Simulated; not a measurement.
# Layer-resolved density of states of Nb(100)-p(2x2)-H, hollow site

The density of states of Nb(100)-p(2x2)-H, hollow site, projected onto the atoms of each layer (PBEsol, 10 × 10 k-points in the plane). Symbols along the top name the layers, the dashed line is the Fermi level. The brightest or darkest 1 % of values share one colour.

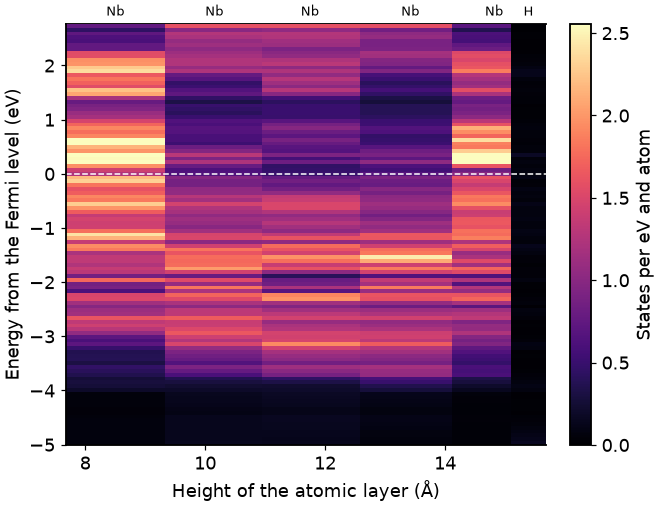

Within 1 eV of the Fermi level the Nb layer at 8.5 Å has the most states, 1.97 per eV and atom, and the H layer at 15.4 Å (one atom a cell, where full layers have four) the fewest, 0.07. Only some of the empty bands were computed, so the map stops below the last of them and may lack states near its top.

Run time: 4.5 min on 4 threads of Intel Xeon 6975P-C (Granite Rapids), shared host (SCF and DOS, PBEsol, Nb20H, 21 atoms, k-mesh 10×10×1, cutoff 600 eV).
